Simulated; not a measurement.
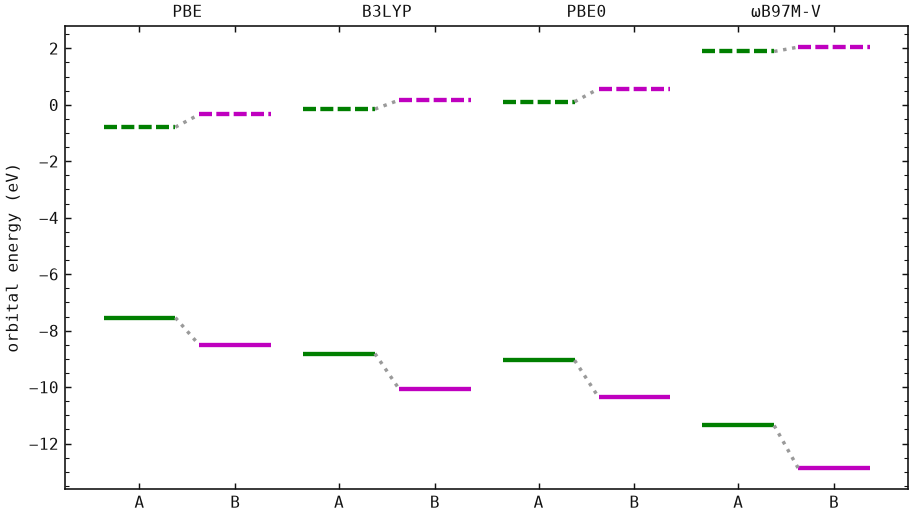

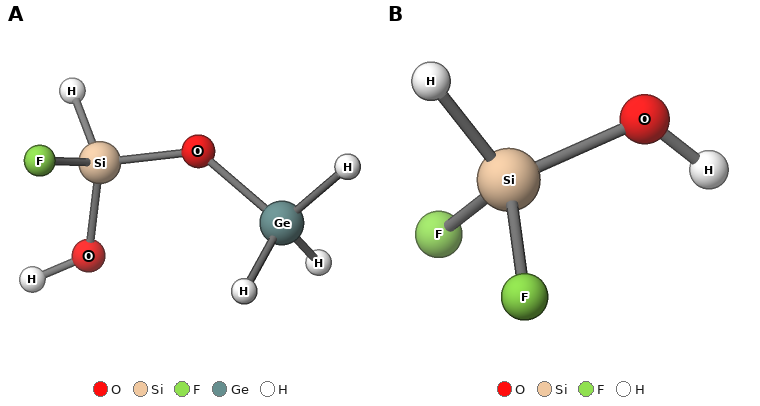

One change: A, GeSiH₅O₂F (SMILES O[Si@@H](F)[O][GeH3]), becomes B, SiH₂OF₂ (SMILES O[SiH](F)F). GeH₃O (bound through O) on Si is replaced by F. HOMO (solid) and LUMO (dashed) computed in def2-TZVPP at PBE0-D4/def2-TZVP geometries, both minima by their frequencies, gas phase. Empty levels above zero depend strongly on the basis.

Question: What does the change do to HOMO and LUMO?

Answer: PBE: the HOMO falls by 0.97 eV, the LUMO rises by 0.45 eV, and the separation goes from 6.75 to 8.17 eV. B3LYP: the HOMO falls by 1.25 eV, the LUMO rises by 0.32 eV, and the separation goes from 8.66 to 10.22 eV. PBE0: the HOMO falls by 1.31 eV, the LUMO rises by 0.46 eV, and the separation goes from 9.15 to 10.92 eV. ωB97M-V: the HOMO falls by 1.51 eV, the LUMO rises by 0.15 eV, and the separation goes from 13.25 to 14.91 eV.

Question: Do the functionals agree on the effect?

Answer: They agree on the direction for both levels; the HOMO shift lies between −1.51 and −0.97 eV and the LUMO shift between 0.15 and 0.46 eV, while the separations themselves differ by up to 6.7 eV between functionals.

Known limits of this run: one conformer of each flexible molecule.
